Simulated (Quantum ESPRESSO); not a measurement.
# Bands of WSe₂ along high-symmetry lines

A single layer of WSe₂ with a hexagonal cell, 3.4 Å from its lowest to its highest nuclei; a = 3.322 Å in the plane. The bands below were computed with PBE in Quantum ESPRESSO (a plane-wave cutoff of 1415 eV). Dots are the computed points. Zero is the top of the valence band.

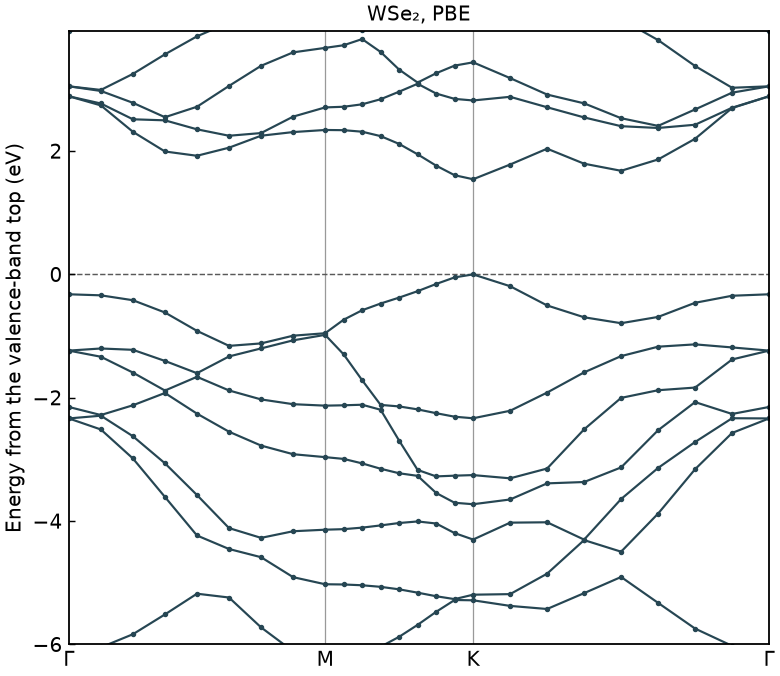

## Questions

1. Where on the path does the valence band peak?
2. Where does the lowest empty state lie?
3. Is the gap on this path direct, and how large is it?

## Answers

1. At K.
2. At K.
3. Direct, 1.54 eV.

PBE as a rule gives too small a gap, so the measured one is probably larger. Spin–orbit coupling is left out.

Wall times in the study that this comes from, which may hold more runs than are used here (Quantum ESPRESSO's pw.x, PBE, WSe2, 3 atoms, cutoff 104 Ry), all on 8 MPI ranks of Intel Xeon 6975P-C (Granite Rapids), shared host:

| run | k-mesh | wall time |
| --- | --- | --- |
| SCF | 12×12×1 | 34 s |
| bands at fixed density | – | 10 s |

Each time is that of one step. Some steps read the files of earlier runs, which need not all be listed here.

[This study's Quantum ESPRESSO runs used version 7.5.]
